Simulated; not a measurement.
## ZrNH3ClF3: molecular dynamics (part 1 of 3)

The run: molecular dynamics of ZrNH3ClF3. Method and program: RKS B3LYP-D4/def2-SVP.

It belongs to a series of runs on one base structure; here: dynamics from the highest image of the converged band. Figures and captions count atoms from 1; the log counts them from 0 in places.

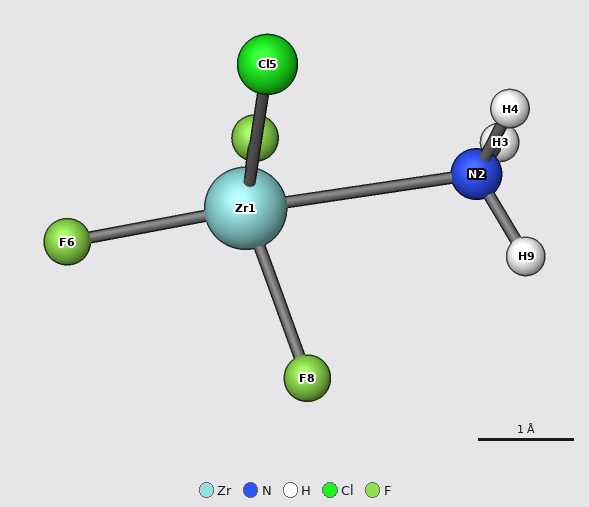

*The structure as given in the input (ball-and-stick view, seen at a tilt; atoms are numbered from 1 in the order of the input). Sticks mark near contacts.*

Bond lengths as drawn: Cl–Zr 2.39 Å, F–Zr 1.91 to 1.92 Å, H–N 1.02 Å and N–Zr 2.46 Å.

### Input file
```yaml
crystal:
  periodic: [false, false, false]
  atoms:
    - { symbol: Zr, position_ang: [0.043273, 0.594216, -0.039001] }
    - { symbol: "N", position_ang: [0.480142, 0.06197, 2.327748] }
    - { symbol: H, position_ang: [-0.306594, -0.441911, 2.743904] }
    - { symbol: H, position_ang: [1.310901, -0.520822, 2.451286] }
    - { symbol: Cl, position_ang: [2.096692, -0.589683, -0.381272] }
    - { symbol: F, position_ang: [-0.392965, 1.06252, -1.840552] }
    - { symbol: F, position_ang: [-1.513071, -0.443922, 0.386381] }
    - { symbol: F, position_ang: [0.153889, 2.35694, 0.710354] }
    - { symbol: H, position_ang: [0.622134, 0.911591, 2.879049] }
basis:
  gaussian: { orbitals: def2-SVP }
hamiltonian:
  xc: b3lyp
  dispersion: d4
md:
  timestep: 0.5
  n_steps: 200
  ensemble: nve
  temperature: 300.0
  initial_velocities: maxwell_boltzmann
  seed: 9438
```

Run as:
```bash
dft run input.yaml --threads 4 --pin off --max-ram 5120MiB --backend cpu --events-out ev --progress --plain --runs-dir out
```

### Output
```
Engine: dft, aarch64-unknown-linux-gnu
Functional definition: B3LYP
  parameter a0 = 0.2
  parameter ax = 0.72
  parameter ac = 0.81
  exchange = (1 - a0 - ax)*slater_x + ax*b88_x + a0*exact_x
  correlation = (1 - ac)*vwn_rpa_c + ac*lyp_c
1267 factors; integrals over basis functions are off by at most 3.2e-4 eV
mean field evaluation 1: about -23481.9869 eV, gradient 7.7e1 eV
mean field evaluation 2: about -23440.6890 eV, gradient 1.8e2 eV
mean field evaluation 4: about -23492.0869 eV, gradient 8.8e0 eV
mean field evaluation 8: about -23492.2637 eV, gradient 2.0e-1 eV
mean field evaluation 16: about -23492.2638 eV, gradient 3.7e-5 eV
mean field -23492.26375304 eV, -863.3247692959 hartree, gradient 3.7e-5 eV, S^2 0.000000; 0 other end points of the search recorded, 0 dependent functions left out
the calculation of the forces begins
reference -23492.26408955 eV, -863.3247816626 hartree; 33, 33 occupied and 87, 87 virtual orbitals, 1267 factors
md step     0: t =     0.00 fs  T =   300.0 K  F+E_penalty+E_count = -23492.59740018 eV  E_kin = 0.271446 eV  conserved = -23492.32595418 eV  (28 SCF iters)
these checks for a lower state are left out or cut short: starts, cluster_reference, orbital_swaps, neighbouring_geometries, increment
1267 factors; integrals over basis functions are off by at most 3.3e-4 eV
mean field -23492.26159565 eV, -863.3246900135 hartree, gradient 9.6e-6 eV, S^2 0.000000; 0 other end points of the search recorded, 0 dependent functions left out
the calculation of the forces begins
reference -23492.26193215 eV, -863.3247023796 hartree; 33, 33 occupied and 87, 87 virtual orbitals, 1267 factors
md step     1: t =     0.50 fs  T =   298.0 K  F+E_penalty+E_count = -23492.59552797 eV  E_kin = 0.269600 eV  conserved = -23492.32592808 eV  (25 SCF iters, 3 dispersion substeps)
[... from here on the SCF iterations and repeated set-up lines of each step are left out, up to the last step ...]
md step     2: t =     1.00 fs  T =   292.1 K  F+E_penalty+E_count = -23492.59015712 eV  E_kin = 0.264302 eV  conserved = -23492.32585524 eV  (25 SCF iters, 3 dispersion substeps)
md step     3: t =     1.50 fs  T =   283.7 K  F+E_penalty+E_count = -23492.58243328 eV  E_kin = 0.256671 eV  conserved = -23492.32576266 eV  (25 SCF iters, 3 dispersion substeps)
md step     4: t =     2.00 fs  T =   274.2 K  F+E_penalty+E_count = -23492.57381720 eV  E_kin = 0.248137 eV  conserved = -23492.32568005 eV  (25 SCF iters, 3 dispersion substeps)
md step     5: t =     2.50 fs  T =   265.2 K  F+E_penalty+E_count = -23492.56561603 eV  E_kin = 0.239986 eV  conserved = -23492.32563033 eV  (24 SCF iters, 3 dispersion substeps)
md step     6: t =     3.00 fs  T =   257.5 K  F+E_penalty+E_count = -23492.55861980 eV  E_kin = 0.232996 eV  conserved = -23492.32562360 eV  (25 SCF iters, 3 dispersion substeps)
md step     7: t =     3.50 fs  T =   251.2 K  F+E_penalty+E_count = -23492.55293976 eV  E_kin = 0.227285 eV  conserved = -23492.32565522 eV  (25 SCF iters, 3 dispersion substeps)
md step     8: t =     4.00 fs  T =   245.8 K  F+E_penalty+E_count = -23492.54808373 eV  E_kin = 0.222377 eV  conserved = -23492.32570721 eV  (26 SCF iters, 3 dispersion substeps)
md step     9: t =     4.50 fs  T =   240.4 K  F+E_penalty+E_count = -23492.54324397 eV  E_kin = 0.217491 eV  conserved = -23492.32575323 eV  (26 SCF iters, 3 dispersion substeps)
md step    10: t =     5.00 fs  T =   234.2 K  F+E_penalty+E_count = -23492.53771249 eV  E_kin = 0.211945 eV  conserved = -23492.32576785 eV  (26 SCF iters, 3 dispersion substeps)
md step    11: t =     5.50 fs  T =   227.2 K  F+E_penalty+E_count = -23492.53127610 eV  E_kin = 0.205538 eV  conserved = -23492.32573777 eV  (27 SCF iters, 3 dispersion substeps)
md step    12: t =     6.00 fs  T =   219.6 K  F+E_penalty+E_count = -23492.52441330 eV  E_kin = 0.198742 eV  conserved = -23492.32567139 eV  (27 SCF iters, 3 dispersion substeps)
md step    13: t =     6.50 fs  T =   212.8 K  F+E_penalty+E_count = -23492.51815505 eV  E_kin = 0.192556 eV  conserved = -23492.32559886 eV  (25 SCF iters, 3 dispersion substeps)
md step    14: t =     7.00 fs  T =   207.8 K  F+E_penalty+E_count = -23492.51361561 eV  E_kin = 0.188056 eV  conserved = -23492.32555936 eV  (25 SCF iters, 3 dispersion substeps)
md step    15: t =     7.50 fs  T =   205.4 K  F+E_penalty+E_count = -23492.51139445 eV  E_kin = 0.185815 eV  conserved = -23492.32557972 eV  (24 SCF iters, 3 dispersion substeps)
md step    16: t =     8.00 fs  T =   205.0 K  F+E_penalty+E_count = -23492.51117023 eV  E_kin = 0.185512 eV  conserved = -23492.32565810 eV  (24 SCF iters, 3 dispersion substeps)
md step    17: t =     8.50 fs  T =   205.5 K  F+E_penalty+E_count = -23492.51173142 eV  E_kin = 0.185968 eV  conserved = -23492.32576388 eV  (24 SCF iters, 3 dispersion substeps)
md step    18: t =     9.00 fs  T =   205.1 K  F+E_penalty+E_count = -23492.51144177 eV  E_kin = 0.185587 eV  conserved = -23492.32585466 eV  (24 SCF iters, 3 dispersion substeps)
md step    19: t =     9.50 fs  T =   202.2 K  F+E_penalty+E_count = -23492.50889050 eV  E_kin = 0.182993 eV  conserved = -23492.32589763 eV  (25 SCF iters, 3 dispersion substeps)
md step    20: t =    10.00 fs  T =   196.2 K  F+E_penalty+E_count = -23492.50340470 eV  E_kin = 0.177523 eV  conserved = -23492.32588208 eV  (24 SCF iters, 3 dispersion substeps)
md step    21: t =    10.50 fs  T =   187.2 K  F+E_penalty+E_count = -23492.49522230 eV  E_kin = 0.169402 eV  conserved = -23492.32581997 eV  (24 SCF iters, 3 dispersion substeps)
md step    22: t =    11.00 fs  T =   176.4 K  F+E_penalty+E_count = -23492.48531454 eV  E_kin = 0.159578 eV  conserved = -23492.32573682 eV  (30 SCF iters, 3 dispersion substeps)
md step    23: t =    11.50 fs  T =   165.0 K  F+E_penalty+E_count = -23492.47498980 eV  E_kin = 0.149329 eV  conserved = -23492.32566080 eV  (24 SCF iters, 3 dispersion substeps)
md step    24: t =    12.00 fs  T =   154.5 K  F+E_penalty+E_count = -23492.46545054 eV  E_kin = 0.139837 eV  conserved = -23492.32561344 eV  (24 SCF iters, 3 dispersion substeps)
md step    25: t =    12.50 fs  T =   145.7 K  F+E_penalty+E_count = -23492.45744763 eV  E_kin = 0.131843 eV  conserved = -23492.32560506 eV  (24 SCF iters, 3 dispersion substeps)
md step    26: t =    13.00 fs  T =   138.7 K  F+E_penalty+E_count = -23492.45111706 eV  E_kin = 0.125485 eV  conserved = -23492.32563242 eV  (24 SCF iters, 3 dispersion substeps)
md step    27: t =    13.50 fs  T =   133.0 K  F+E_penalty+E_count = -23492.44603348 eV  E_kin = 0.120354 eV  conserved = -23492.32567968 eV  (25 SCF iters, 3 dispersion substeps)
md step    28: t =    14.00 fs  T =   127.9 K  F+E_penalty+E_count = -23492.44146375 eV  E_kin = 0.115741 eV  conserved = -23492.32572267 eV  (26 SCF iters, 3 dispersion substeps)
md step    29: t =    14.50 fs  T =   122.7 K  F+E_penalty+E_count = -23492.43675090 eV  E_kin = 0.111014 eV  conserved = -23492.32573671 eV  (25 SCF iters, 3 dispersion substeps)
md step    30: t =    15.00 fs  T =   117.1 K  F+E_penalty+E_count = -23492.43170047 eV  E_kin = 0.105994 eV  conserved = -23492.32570686 eV  (27 SCF iters, 3 dispersion substeps)
md step    31: t =    15.50 fs  T =   111.8 K  F+E_penalty+E_count = -23492.42680321 eV  E_kin = 0.101165 eV  conserved = -23492.32563806 eV  (26 SCF iters, 3 dispersion substeps)
md step    32: t =    16.00 fs  T =   107.9 K  F+E_penalty+E_count = -23492.42314635 eV  E_kin = 0.097589 eV  conserved = -23492.32555738 eV  (25 SCF iters, 3 dispersion substeps)
md step    33: t =    16.50 fs  T =   106.6 K  F+E_penalty+E_count = -23492.42198618 eV  E_kin = 0.096482 eV  conserved = -23492.32550415 eV  (26 SCF iters, 3 dispersion substeps)
md step    34: t =    17.00 fs  T =   109.0 K  F+E_penalty+E_count = -23492.42414133 eV  E_kin = 0.098631 eV  conserved = -23492.32550997 eV  (24 SCF iters, 3 dispersion substeps)
md step    35: t =    17.50 fs  T =   114.9 K  F+E_penalty+E_count = -23492.42951073 eV  E_kin = 0.103930 eV  conserved = -23492.32558034 eV  (25 SCF iters, 3 dispersion substeps)
md step    36: t =    18.00 fs  T =   123.0 K  F+E_penalty+E_count = -23492.43699202 eV  E_kin = 0.111302 eV  conserved = -23492.32569046 eV  (26 SCF iters, 3 dispersion substeps)
md step    37: t =    18.50 fs  T =   131.6 K  F+E_penalty+E_count = -23492.44486054 eV  E_kin = 0.119062 eV  conserved = -23492.32579876 eV  (25 SCF iters, 3 dispersion substeps)
md step    38: t =    19.00 fs  T =   138.7 K  F+E_penalty+E_count = -23492.45140841 eV  E_kin = 0.125540 eV  conserved = -23492.32586806 eV  (26 SCF iters, 3 dispersion substeps)
md step    39: t =    19.50 fs  T =   143.3 K  F+E_penalty+E_count = -23492.45552439 eV  E_kin = 0.129643 eV  conserved = -23492.32588104 eV  (25 SCF iters, 3 dispersion substeps)
md step    40: t =    20.00 fs  T =   144.9 K  F+E_penalty+E_count = -23492.45697337 eV  E_kin = 0.131130 eV  conserved = -23492.32584348 eV  (25 SCF iters, 3 dispersion substeps)
md step    41: t =    20.50 fs  T =   144.3 K  F+E_penalty+E_count = -23492.45631804 eV  E_kin = 0.130541 eV  conserved = -23492.32577735 eV  (25 SCF iters, 3 dispersion substeps)
md step    42: t =    21.00 fs  T =   142.4 K  F+E_penalty+E_count = -23492.45458185 eV  E_kin = 0.128872 eV  conserved = -23492.32570996 eV  (25 SCF iters, 3 dispersion substeps)
md step    43: t =    21.50 fs  T =   140.5 K  F+E_penalty+E_count = -23492.45281875 eV  E_kin = 0.127154 eV  conserved = -23492.32566476 eV  (25 SCF iters, 3 dispersion substeps)
md step    44: t =    22.00 fs  T =   139.3 K  F+E_penalty+E_count = -23492.45174074 eV  E_kin = 0.126086 eV  conserved = -23492.32565487 eV  (25 SCF iters, 3 dispersion substeps)
md step    45: t =    22.50 fs  T =   139.1 K  F+E_penalty+E_count = -23492.45150763 eV  E_kin = 0.125827 eV  conserved = -23492.32568029 eV  (27 SCF iters, 3 dispersion substeps)
md step    46: t =    23.00 fs  T =   139.3 K  F+E_penalty+E_count = -23492.45172912 eV  E_kin = 0.126002 eV  conserved = -23492.32572745 eV  (30 SCF iters, 3 dispersion substeps)
md step    47: t =    23.50 fs  T =   139.2 K  F+E_penalty+E_count = -23492.45167978 eV  E_kin = 0.125907 eV  conserved = -23492.32577307 eV  (25 SCF iters, 3 dispersion substeps)
md step    48: t =    24.00 fs  T =   138.0 K  F+E_penalty+E_count = -23492.45066739 eV  E_kin = 0.124876 eV  conserved = -23492.32579142 eV  (25 SCF iters, 3 dispersion substeps)
md step    49: t =    24.50 fs  T =   135.6 K  F+E_penalty+E_count = -23492.44843250 eV  E_kin = 0.122667 eV  conserved = -23492.32576533 eV  (26 SCF iters, 3 dispersion substeps)
md step    50: t =    25.00 fs  T =   132.3 K  F+E_penalty+E_count = -23492.44540605 eV  E_kin = 0.119709 eV  conserved = -23492.32569695 eV  (26 SCF iters, 3 dispersion substeps)
md step    51: t =    25.50 fs  T =   129.4 K  F+E_penalty+E_count = -23492.44266481 eV  E_kin = 0.117054 eV  conserved = -23492.32561128 eV  (26 SCF iters, 3 dispersion substeps)
md step    52: t =    26.00 fs  T =   128.2 K  F+E_penalty+E_count = -23492.44153868 eV  E_kin = 0.115992 eV  conserved = -23492.32554703 eV  (25 SCF iters, 3 dispersion substeps)
md step    53: t =    26.50 fs  T =   129.8 K  F+E_penalty+E_count = -23492.44301635 eV  E_kin = 0.117479 eV  conserved = -23492.32553692 eV  (24 SCF iters, 3 dispersion substeps)
md step    54: t =    27.00 fs  T =   134.5 K  F+E_penalty+E_count = -23492.44724895 eV  E_kin = 0.121660 eV  conserved = -23492.32558892 eV  (24 SCF iters, 3 dispersion substeps)
md step    55: t =    27.50 fs  T =   141.2 K  F+E_penalty+E_count = -23492.45343045 eV  E_kin = 0.127749 eV  conserved = -23492.32568181 eV  (25 SCF iters, 3 dispersion substeps)
md step    56: t =    28.00 fs  T =   148.5 K  F+E_penalty+E_count = -23492.46012034 eV  E_kin = 0.134342 eV  conserved = -23492.32577816 eV  (24 SCF iters, 3 dispersion substeps)
md step    57: t =    28.50 fs  T =   154.7 K  F+E_penalty+E_count = -23492.46581805 eV  E_kin = 0.139974 eV  conserved = -23492.32584417 eV  (24 SCF iters, 3 dispersion substeps)
md step    58: t =    29.00 fs  T =   158.7 K  F+E_penalty+E_count = -23492.46948872 eV  E_kin = 0.143625 eV  conserved = -23492.32586342 eV  (24 SCF iters, 3 dispersion substeps)
md step    59: t =    29.50 fs  T =   160.2 K  F+E_penalty+E_count = -23492.47082360 eV  E_kin = 0.144984 eV  conserved = -23492.32583979 eV  (24 SCF iters, 3 dispersion substeps)
md step    60: t =    30.00 fs  T =   159.6 K  F+E_penalty+E_count = -23492.47018969 eV  E_kin = 0.144399 eV  conserved = -23492.32579059 eV  (24 SCF iters, 3 dispersion substeps)
md step    61: t =    30.50 fs  T =   157.6 K  F+E_penalty+E_count = -23492.46836206 eV  E_kin = 0.142624 eV  conserved = -23492.32573781 eV  (24 SCF iters, 3 dispersion substeps)
md step    62: t =    31.00 fs  T =   155.3 K  F+E_penalty+E_count = -23492.46617520 eV  E_kin = 0.140474 eV  conserved = -23492.32570097 eV  (24 SCF iters, 3 dispersion substeps)
md step    63: t =    31.50 fs  T =   153.1 K  F+E_penalty+E_count = -23492.46421138 eV  E_kin = 0.138519 eV  conserved = -23492.32569200 eV  (24 SCF iters, 3 dispersion substeps)
md step    64: t =    32.00 fs  T =   151.3 K  F+E_penalty+E_count = -23492.46260898 eV  E_kin = 0.136896 eV  conserved = -23492.32571262 eV  (24 SCF iters, 3 dispersion substeps)
md step    65: t =    32.50 fs  T =   149.5 K  F+E_penalty+E_count = -23492.46103830 eV  E_kin = 0.135285 eV  conserved = -23492.32575325 eV  (25 SCF iters, 3 dispersion substeps)
md step    66: t =    33.00 fs  T =   147.1 K  F+E_penalty+E_count = -23492.45885991 eV  E_kin = 0.133066 eV  conserved = -23492.32579431 eV  (25 SCF iters, 3 dispersion substeps)
md step    67: t =    33.50 fs  T =   143.3 K  F+E_penalty+E_count = -23492.45543512 eV  E_kin = 0.129623 eV  conserved = -23492.32581245 eV  (25 SCF iters, 3 dispersion substeps)
md step    68: t =    34.00 fs  T =   137.8 K  F+E_penalty+E_count = -23492.45049331 eV  E_kin = 0.124704 eV  conserved = -23492.32578961 eV  (25 SCF iters, 3 dispersion substeps)
md step    69: t =    34.50 fs  T =   131.2 K  F+E_penalty+E_count = -23492.44440825 eV  E_kin = 0.118685 eV  conserved = -23492.32572325 eV  (26 SCF iters, 3 dispersion substeps)
md step    70: t =    35.00 fs  T =   124.4 K  F+E_penalty+E_count = -23492.43822733 eV  E_kin = 0.112596 eV  conserved = -23492.32563172 eV  (26 SCF iters, 3 dispersion substeps)
md step    71: t =    35.50 fs  T =   119.2 K  F+E_penalty+E_count = -23492.43338035 eV  E_kin = 0.107831 eV  conserved = -23492.32554895 eV  (29 SCF iters, 3 dispersion substeps)
md step    72: t =    36.00 fs  T =   116.8 K  F+E_penalty+E_count = -23492.43115622 eV  E_kin = 0.105648 eV  conserved = -23492.32550814 eV  (26 SCF iters, 3 dispersion substeps)
md step    73: t =    36.50 fs  T =   117.9 K  F+E_penalty+E_count = -23492.43219066 eV  E_kin = 0.106666 eV  conserved = -23492.32552489 eV  (24 SCF iters, 3 dispersion substeps)
md step    74: t =    37.00 fs  T =   122.3 K  F+E_penalty+E_count = -23492.43622552 eV  E_kin = 0.110636 eV  conserved = -23492.32558933 eV  (24 SCF iters, 3 dispersion substeps)
md step    75: t =    37.50 fs  T =   128.8 K  F+E_penalty+E_count = -23492.44225530 eV  E_kin = 0.116582 eV  conserved = -23492.32567341 eV  (25 SCF iters, 3 dispersion substeps)
md step    76: t =    38.00 fs  T =   136.2 K  F+E_penalty+E_count = -23492.44895699 eV  E_kin = 0.123211 eV  conserved = -23492.32574614 eV  (24 SCF iters, 3 dispersion substeps)
md step    77: t =    38.50 fs  T =   143.0 K  F+E_penalty+E_count = -23492.45517181 eV  E_kin = 0.129385 eV  conserved = -23492.32578707 eV  (24 SCF iters, 3 dispersion substeps)
md step    78: t =    39.00 fs  T =   148.6 K  F+E_penalty+E_count = -23492.46023160 eV  E_kin = 0.134440 eV  conserved = -23492.32579156 eV  (24 SCF iters, 3 dispersion substeps)
md step    79: t =    39.50 fs  T =   152.8 K  F+E_penalty+E_count = -23492.46404238 eV  E_kin = 0.138274 eV  conserved = -23492.32576823 eV  (24 SCF iters, 3 dispersion substeps)
md step    80: t =    40.00 fs  T =   156.1 K  F+E_penalty+E_count = -23492.46695493 eV  E_kin = 0.141222 eV  conserved = -23492.32573337 eV  (24 SCF iters, 3 dispersion substeps)
md step    81: t =    40.50 fs  T =   158.9 K  F+E_penalty+E_count = -23492.46950913 eV  E_kin = 0.143804 eV  conserved = -23492.32570473 eV  (24 SCF iters, 3 dispersion substeps)
md step    82: t =    41.00 fs  T =   161.9 K  F+E_penalty+E_count = -23492.47215210 eV  E_kin = 0.146456 eV  conserved = -23492.32569610 eV  (24 SCF iters, 3 dispersion substeps)
md step    83: t =    41.50 fs  T =   165.0 K  F+E_penalty+E_count = -23492.47501930 eV  E_kin = 0.149306 eV  conserved = -23492.32571301 eV  (24 SCF iters, 3 dispersion substeps)
md step    84: t =    42.00 fs  T =   168.1 K  F+E_penalty+E_count = -23492.47784839 eV  E_kin = 0.152098 eV  conserved = -23492.32575022 eV  (25 SCF iters, 3 dispersion substeps)
md step    85: t =    42.50 fs  T =   170.5 K  F+E_penalty+E_count = -23492.48006444 eV  E_kin = 0.154272 eV  conserved = -23492.32579234 eV  (26 SCF iters, 3 dispersion substeps)
```

Cost: the B3LYP-D4/def2-SVP dynamics run behind this (9 atoms in its input) took 7 min of wall time on 4 threads of Arm Neoverse V2, with a peak memory of 0.31 GiB. The host was shared, so the time is rough. The program was a development build.
